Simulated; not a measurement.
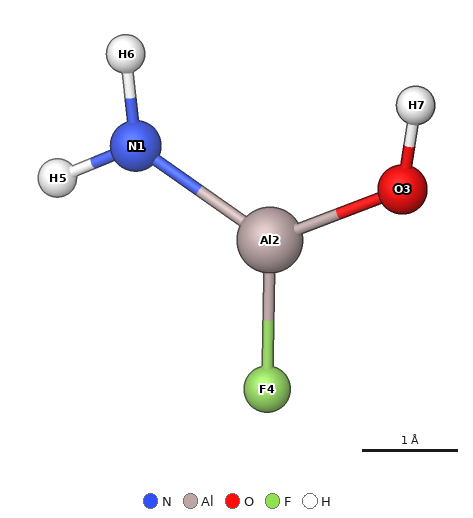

Fig. 1: The structure as given in the input (ball-and-stick view, seen at a tilt; atoms are numbered from 1 in the order of the input). Sticks mark near contacts. Bond lengths as drawn: Al–F 1.64 Å, Al–N 1.76 Å, Al–O 1.69 Å, H–N 1.01 Å and H–O 0.95 Å.

Geometry relaxation, with input and output: AlNH3OF (charge +1)

AlNH3OF, charge +1, multiplicity 2, computed with PBE0/def2-SVP, UKS.

The geometry comes from this level: PBE0-D4/def2-TZVP. Figures and captions count atoms from 1; the log counts them from 0 in places.

Input:
```yaml
crystal:
  periodic: [false, false, false]
  atoms:
    - {symbol: "N", position_ang: [-0.569800, 0.926800, -0.530800]}
    - {symbol: Al, position_ang: [-0.133300, -0.630000, 0.151800]}
    - {symbol: O, position_ang: [1.368400, -1.004200, 0.819000]}
    - {symbol: F, position_ang: [-1.265600, -1.822100, 0.146500]}
    - {symbol: H, position_ang: [-1.473200, 1.130200, -0.925100]}
    - {symbol: H, position_ang: [0.029600, 1.732300, -0.586700]}
    - {symbol: H, position_ang: [2.105200, -0.401000, 0.879500]}
basis:
  gaussian: {orbitals: def2-SVP}
total_charge: 1
magnetization: {spin_polarized: true, initial_magnetization: 1}
hamiltonian: {xc: {name: PBE0}}
relax: {}
```

Hardware: 1 thread of Arm Neoverse V2, 24 GiB of memory available, shared host.

Command:
```bash
dft run in.yaml --threads 1 --pin off --max-ram 3480MiB --events-out events.jsonl --progress --plain --runs-dir runs
```

The program's output:
```
The last accepted step is kept in runs//last_step.txt (removed where the run ends without a failure and the disk answers)
Functional definition: PBE0
  name "PBE0"
  parameter a = 0.25
  parameter kappa = 0.804
  parameter beta = 0.06672455060314922
  exchange = (1 - a)*pbe_x(kappa = kappa, mu = beta*pi^2/3) + a*exact_x
  correlation = pbe_c(beta = beta)
762 factors; integrals over basis functions are off by at most 3.7e-4 eV
mean field evaluation 1: about -12860.8700 eV, gradient 6.9e1 eV
mean field evaluation 2: about -12799.8839 eV, gradient 1.3e2 eV
mean field evaluation 4: about -12877.0712 eV, gradient 9.1e0 eV
mean field evaluation 8: about -12877.3660 eV, gradient 1.7e-1 eV
mean field evaluation 16: about -12877.3838 eV, gradient 3.7e-4 eV
mean field -12877.38382702 eV, -473.2351270387 hartree, gradient 2.5e-5 eV, S^2 0.757986; 2 other end points of the search recorded, 0 dependent functions left out
the calculation of the forces begins
reference -12877.38385537 eV, -473.2351280805 hartree; 20, 19 occupied and 55, 56 virtual orbitals, 762 factors
relax step   1: F+E_penalty+E_count = -12877.38382702 eV  Δ(F+E_penalty+E_count) = +0.000e0 eV  max|allowed force component| = 4.166e0 eV/Å  Δτ_max = 0.0000 Å  (52 SCF iters, accepted)
these checks for a lower state are left out or cut short: starts, cluster_reference, orbital_swaps, neighbouring_geometries, increment
762 factors; integrals over basis functions are off by at most 4.2e-4 eV
mean field evaluation 32: about -12877.6335 eV, gradient 1.0e-4 eV
mean field -12877.63354573 eV, -473.2443040322 hartree, gradient 1.0e-5 eV, S^2 0.755936; 0 other end points of the search recorded, 0 dependent functions left out
[... from here on the field's lines of each further geometry are left out, up to the last ...]
relax step   2: F+E_penalty+E_count = -12877.63354573 eV  Δ(F+E_penalty+E_count) = -2.497e-1 eV  max|allowed force component| = 2.825e0 eV/Å  Δτ_max = 0.0482 Å  (42 SCF iters, accepted)
relax step   3: F+E_penalty+E_count = -12877.88179370 eV  Δ(F+E_penalty+E_count) = -2.482e-1 eV  max|allowed force component| = 7.103e-1 eV/Å  Δτ_max = 0.1059 Å  (39 SCF iters, accepted)
relax step   4: F+E_penalty+E_count = -12877.94217866 eV  Δ(F+E_penalty+E_count) = -6.038e-2 eV  max|allowed force component| = 8.900e-1 eV/Å  Δτ_max = 0.1375 Å  (32 SCF iters, accepted)
relax step   5: F+E_penalty+E_count = -12877.97418942 eV  Δ(F+E_penalty+E_count) = -3.201e-2 eV  max|allowed force component| = 2.190e-1 eV/Å  Δτ_max = 0.1224 Å  (33 SCF iters, accepted)
relax step   6: F+E_penalty+E_count = -12877.99632267 eV  Δ(F+E_penalty+E_count) = -2.213e-2 eV  max|allowed force component| = 1.138e0 eV/Å  Δτ_max = 0.1057 Å  (35 SCF iters, accepted)
relax step   7: F+E_penalty+E_count = -12878.05292489 eV  Δ(F+E_penalty+E_count) = -5.660e-2 eV  max|allowed force component| = 4.732e-1 eV/Å  Δτ_max = 0.1278 Å  (31 SCF iters, accepted)
relax step   8: F+E_penalty+E_count = -12878.06783080 eV  Δ(F+E_penalty+E_count) = -1.491e-2 eV  max|allowed force component| = 4.883e-1 eV/Å  Δτ_max = 0.0548 Å  (31 SCF iters, accepted)
relax step   9: F+E_penalty+E_count = -12878.06327281 eV  Δ(F+E_penalty+E_count) = +4.558e-3 eV  max|allowed force component| = 1.955e0 eV/Å  Δτ_max = 0.1136 Å  (32 SCF iters, rejected (line search))
relax step  10: F+E_penalty+E_count = -12878.08962591 eV  Δ(F+E_penalty+E_count) = -2.180e-2 eV  max|allowed force component| = 1.673e-1 eV/Å  Δτ_max = 0.0568 Å  (33 SCF iters, accepted)
relax step  11: F+E_penalty+E_count = -12878.11714749 eV  Δ(F+E_penalty+E_count) = -2.752e-2 eV  max|allowed force component| = 3.837e-1 eV/Å  Δτ_max = 0.0995 Å  (32 SCF iters, accepted)
relax step  12: F+E_penalty+E_count = -12878.12659636 eV  Δ(F+E_penalty+E_count) = -9.449e-3 eV  max|allowed force component| = 1.617e-1 eV/Å  Δτ_max = 0.0820 Å  (33 SCF iters, accepted)
relax step  13: F+E_penalty+E_count = -12878.12758358 eV  Δ(F+E_penalty+E_count) = -9.872e-4 eV  max|allowed force component| = 1.963e-2 eV/Å  Δτ_max = 0.0175 Å  (34 SCF iters, accepted)
the calculation of the forces begins
reference -12878.12774221 eV, -473.2624654176 hartree; 20, 19 occupied and 55, 56 virtual orbitals, 762 factors
relax step  14: F+E_penalty+E_count = -12878.12771355 eV  Δ(F+E_penalty+E_count) = -1.300e-4 eV  max|allowed force component| = 8.051e-3 eV/Å  Δτ_max = 0.0114 Å  (28 SCF iters, accepted)
762 factors; integrals over basis functions are off by at most 4.4e-4 eV
mean field evaluation 128: about -12878.1113 eV, gradient 7.6e-1 eV
```

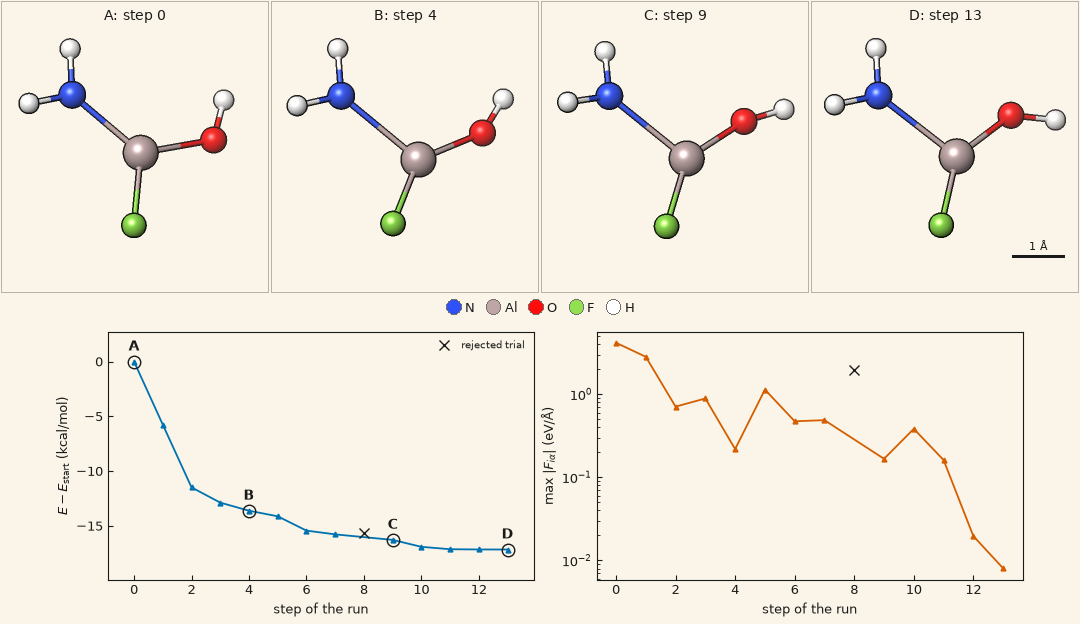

Fig. 2: Frames of the relaxation (ball-and-stick view, seen at a tilt) above the curves, on which the letters mark them (the first geometry is step 0 here and step 1 in the log).

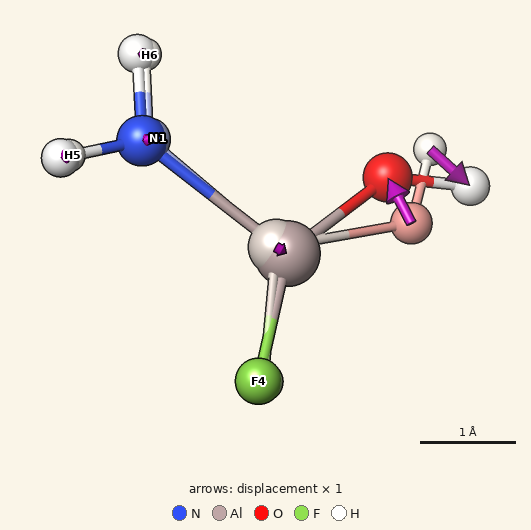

Fig. 3: Start (faint) and end (solid) with the displacements as pink arrows, at true length (ball-and-stick view, seen at a tilt). The two geometries are laid on each other by the best rigid fit. The energy falls by 17.2 kcal/mol in 13 geometry steps. The largest force component goes from 4.2 to 0.0081 eV/Å. The line search rejected the trial step at point 8 (counted from 0) and went back. The atom that moves furthest after the best rigid fit is H7 (0.58 Å). By element the largest moves are H 0.58 Å, O 0.56 Å, Al 0.14 Å, N 0.09 Å, F 0.06 Å. Among the contacts that change: N1–Al2 1.755 → 1.943 Å, Al2–O3 1.685 → 1.643 Å, N1–H5 1.006 → 1.031 Å, Al2–F4 1.644 → 1.629 Å. Among the angles that change: O3–Al2–F4 117.0° → 146.8°, N1–Al2–O3 124.9° → 104.7°, Al2–O3–H7 124.9° → 141.3°. (Atoms are counted from 1 in the order of the input.)

```
mean field -12878.12771355 eV, -473.2624643645 hartree, gradient 1.5e-5 eV, S^2 0.753981; 1 other end points of the search recorded, 0 dependent functions left out
the calculation of the forces begins
reference -12878.12774221 eV, -473.2624654176 hartree; 20, 19 occupied and 55, 56 virtual orbitals, 762 factors
Total energy: -12878.12774221 eV, -473.2624654176 hartree
Atom 0 at    -0.654162     0.941193    -0.564129 Å, force     0.002128     0.008051    -0.001815 eV/Å
Atom 1 at    -0.067147    -0.740348     0.211238 Å, force     0.007409     0.001160     0.002404 eV/Å
Atom 2 at     1.484684    -0.466734     0.676611 Å, force    -0.003898    -0.000300    -0.001188 eV/Å
Atom 3 at    -1.298286    -1.803841     0.126320 Å, force    -0.004255    -0.004782     0.000269 eV/Å
Atom 4 at    -1.587959     1.135335    -0.956917 Å, force    -0.003175    -0.003718    -0.000493 eV/Å
Atom 5 at    -0.046158     1.771979    -0.632210 Å, force     0.001087     0.000752     0.000536 eV/Å
Atom 6 at     2.230328    -0.905583     1.093287 Å, force     0.000704    -0.001161     0.000287 eV/Å
Dipole moment:     0.078840     0.935981    -0.285403 e Å
```

Trajectory as extended XYZ (Å, eV, eV/Å), 14 frames, from step=1 to step=14:
```
7
Properties=species:S:1:pos:R:3:forces:R:3 step=1 energy=-12877.38383
N    -0.5698    0.9268   -0.5308   -0.2922   1.5352  -0.6238
Al   -0.1333   -0.6300    0.1518    0.5451  -4.1660   1.6031
O     1.3684   -1.0042    0.8190   -0.5085   0.5712  -0.3764
F    -1.2656   -1.8221    0.1465   -0.0038   0.6528  -0.2217
H    -1.4732    1.1302   -0.9251   -1.0723   0.2987  -0.4870
H     0.0296    1.7323   -0.5867    0.6102   0.9971  -0.1165
H     2.1052   -0.4010    0.8795    0.7214   0.1109   0.2223
7
Properties=species:S:1:pos:R:3:forces:R:3 step=2 energy=-12877.63355
N    -0.5763    0.9383   -0.5372   -0.3743   1.3038  -0.5745
Al   -0.1298   -0.6752    0.1683    0.8203  -2.8252   1.2492
O     1.3867   -1.0048    0.8257   -0.4319   0.8575  -0.4458
F    -1.2896   -1.8322    0.1413   -0.0780   0.5243  -0.2050
H    -1.4972    1.1481   -0.9396   -0.2695   0.0944  -0.1290
H     0.0308    1.7619   -0.5963    0.1360   0.2665  -0.0411
H     2.1368   -0.4040    0.8921    0.1974  -0.2213   0.1463
7
Properties=species:S:1:pos:R:3:forces:R:3 step=3 energy=-12877.88179
N    -0.5911    0.9548   -0.5480   -0.2041   0.3591  -0.1953
Al   -0.1047   -0.7697    0.2090    0.5810  -0.7103   0.4499
O     1.4283   -0.9881    0.8348   -0.3768   0.6973  -0.3716
F    -1.3581   -1.8142    0.1105    0.0333   0.3364  -0.1018
H    -1.5258    1.1643   -0.9550    0.2427  -0.0961   0.1200
H     0.0118    1.7978   -0.6157   -0.1304  -0.2380   0.0336
H     2.2010   -0.4130    0.9186   -0.1458  -0.3484   0.0653
7
Properties=species:S:1:pos:R:3:forces:R:3 step=4 energy=-12877.94218
N    -0.5904    0.9066   -0.5347    0.0889  -0.1571   0.1099
Al   -0.1029   -0.8341    0.2327   -0.8900   0.1121  -0.3733
O     1.4087   -0.8614    0.7851    0.6795   0.0930   0.2163
F    -1.4264   -1.7628    0.0680   -0.0664  -0.0888   0.0100
H    -1.5031    1.1542   -0.9416   -0.0969   0.0164  -0.0488
H     0.0557    1.7068   -0.5686   -0.0187   0.1255  -0.0579
H     2.2197   -0.3774    0.9133    0.3035  -0.1012   0.1438
7
Properties=species:S:1:pos:R:3:forces:R:3 step=5 energy=-12877.97419
N    -0.6076    0.9177   -0.5358    0.0973   0.0054  -0.0063
Al   -0.0872   -0.8100    0.2290    0.2087   0.0854   0.0636
O     1.4442   -0.8743    0.8018   -0.1358   0.2190  -0.1257
F    -1.4361   -1.7024    0.0440    0.0090  -0.0974   0.0326
H    -1.5368    1.1062   -0.9415   -0.0629  -0.0083  -0.0057
H    -0.0085    1.7536   -0.6106   -0.0207   0.0124   0.0033
H     2.2934   -0.4589    0.9672   -0.0957  -0.2164   0.0383
7
Properties=species:S:1:pos:R:3:forces:R:3 step=6 energy=-12877.99632
N    -0.5963    0.9376   -0.5429   -0.1035  -0.1609  -0.0153
Al   -0.0970   -0.7929    0.2069    0.5145   0.0474   0.1701
O     1.4253   -0.7958    0.7857   -1.1384  -0.0840  -0.4038
F    -1.4019   -1.7481    0.0277   -0.0477  -0.0037  -0.0135
H    -1.5650    1.1123   -0.8444   -0.1012   0.1614  -0.0719
H    -0.0004    1.7628   -0.7087    0.0042  -0.0388   0.0301
H     2.2966   -0.5439    1.0299    0.8720   0.0786   0.3043
7
Properties=species:S:1:pos:R:3:forces:R:3 step=7 energy=-12878.05292
N    -0.6400    0.9331   -0.5565    0.0815  -0.0771   0.0374
Al   -0.0779   -0.7762    0.2053   -0.0848  -0.0358  -0.0088
O     1.4376   -0.7062    0.7612   -0.4297   0.1988  -0.2372
F    -1.3687   -1.7560    0.0339    0.0150  -0.0065   0.0077
H    -1.6001    1.1597   -0.8531   -0.0874  -0.0070  -0.0168
H    -0.0138    1.7343   -0.7199    0.0321   0.0543  -0.0071
H     2.3244   -0.6566    1.0833    0.4732  -0.1267   0.2248
7
Properties=species:S:1:pos:R:3:forces:R:3 step=8 energy=-12878.06783
N    -0.6383    0.9267   -0.5530    0.0387  -0.0442   0.0132
Al   -0.0862   -0.7820    0.2058   -0.0429  -0.0209  -0.0022
O     1.4351   -0.6556    0.7402   -0.4491   0.2100  -0.2470
F    -1.3713   -1.7695    0.0411    0.0105  -0.0217   0.0126
H    -1.5930    1.1619   -0.8617   -0.0548   0.0030  -0.0140
H    -0.0007    1.7227   -0.6995    0.0093   0.0409  -0.0062
H     2.3157   -0.6722    1.0814    0.4883  -0.1671   0.2436
7
Properties=species:S:1:pos:R:3:forces:R:3 step=9 energy=-12878.06327 accepted=F
N    -0.6525    0.9335   -0.5663   -0.0464   0.0901  -0.0171
Al   -0.0715   -0.7667    0.1915   -0.3590  -0.0406  -0.1055
O     1.4402   -0.5890    0.7316    1.9550  -0.0957   0.7885
F    -1.3369   -1.7792    0.0281   -0.0195  -0.0401   0.0017
H    -1.6303    1.1828   -0.8016    0.1788  -0.0477   0.0260
H    -0.0112    1.7182   -0.7716   -0.0954  -0.0651   0.0102
H     2.3236   -0.7676    1.1424   -1.6135   0.1992  -0.7037
7
Properties=species:S:1:pos:R:3:forces:R:3 step=10 energy=-12878.08963
N    -0.6409    0.9276   -0.5550    0.0053  -0.0131  -0.0015
Al   -0.0893   -0.7783    0.2025    0.0038  -0.0194   0.0096
O     1.4357   -0.6011    0.7245    0.1623   0.1673  -0.0026
F    -1.3586   -1.7869    0.0458   -0.0022  -0.0184   0.0090
H    -1.5982    1.1693   -0.8527   -0.0159   0.0078  -0.0101
H     0.0031    1.7185   -0.7080   -0.0155   0.0062   0.0008
H     2.3093   -0.7172    1.0971   -0.1377  -0.1303  -0.0050
7
Properties=species:S:1:pos:R:3:forces:R:3 step=11 energy=-12878.11715
N    -0.6453    0.9307   -0.5579   -0.0473   0.0043  -0.0158
Al   -0.0851   -0.7663    0.2060   -0.0063  -0.0016  -0.0043
O     1.4536   -0.5109    0.6890    0.3837  -0.0146   0.1476
F    -1.3344   -1.8049    0.0850    0.0084  -0.0090   0.0096
H    -1.5919    1.1580   -0.9008    0.0267   0.0006   0.0022
H    -0.0091    1.7355   -0.6667   -0.0124  -0.0052   0.0024
H     2.2735   -0.8101    1.0994   -0.3528   0.0254  -0.1418
7
Properties=species:S:1:pos:R:3:forces:R:3 step=12 energy=-12878.12660
N    -0.6541    0.9374   -0.5634    0.0421   0.0556  -0.0020
Al   -0.0755   -0.7437    0.2066   -0.0498  -0.1617   0.0347
O     1.4750   -0.4689    0.6737    0.0032   0.0140   0.0007
F    -1.3021   -1.8185    0.1230    0.0996   0.1020   0.0029
H    -1.5870    1.1518   -0.9448   -0.0409  -0.0018  -0.0161
H    -0.0287    1.7554   -0.6352   -0.0162  -0.0014  -0.0051
H     2.2336   -0.8816    1.0943   -0.0381  -0.0066  -0.0152
7
Properties=species:S:1:pos:R:3:forces:R:3 step=13 energy=-12878.12758
N    -0.6528    0.9395   -0.5632   -0.0060   0.0026  -0.0026
Al   -0.0704   -0.7440    0.2104   -0.0196  -0.0078  -0.0048
O     1.4806   -0.4610    0.6731    0.0169  -0.0121   0.0119
F    -1.2991   -1.8113    0.1263    0.0145   0.0116   0.0018
H    -1.5862    1.1416   -0.9527   -0.0016  -0.0009  -0.0015
H    -0.0374    1.7647   -0.6316   -0.0020   0.0047  -0.0018
H     2.2267   -0.8975    1.0919   -0.0021   0.0020  -0.0030
7
Properties=species:S:1:pos:R:3:forces:R:3 step=14 energy=-12878.12771
N    -0.6542    0.9412   -0.5641    0.0021   0.0081  -0.0018
Al   -0.0671   -0.7403    0.2112    0.0074   0.0012   0.0024
O     1.4847   -0.4667    0.6766   -0.0039  -0.0003  -0.0012
F    -1.2983   -1.8038    0.1263   -0.0043  -0.0048   0.0003
H    -1.5880    1.1353   -0.9569   -0.0032  -0.0037  -0.0005
H    -0.0462    1.7720   -0.6322    0.0011   0.0008   0.0005
H     2.2303   -0.9056    1.0933    0.0007  -0.0012   0.0003
```

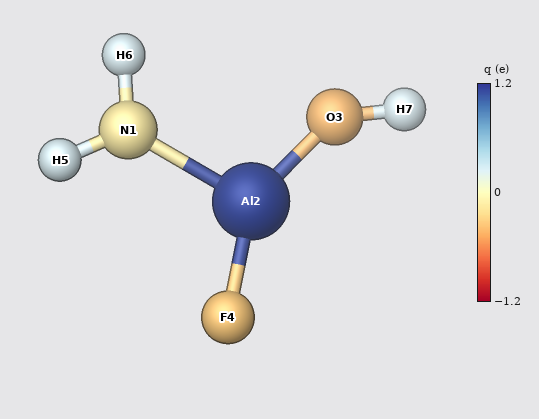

Fig. 4: Mulliken charges, as the colour of each atom (ball-and-stick view, seen on its broad side; atoms are numbered from 1 in the order of the input). By element: N −0.13, Al +1.12, O −0.40, F −0.33 and H +0.25 e.

Key numbers:

```tsv
quantity	value
outcome	converged
total energy	−473.262465 hartree
basis functions	75
largest force	0.009 eV/Å
⟨S²⟩	0.754
SCF solution under orbital rotations	stable
wall time	70 s
peak memory	0.18 GiB
```
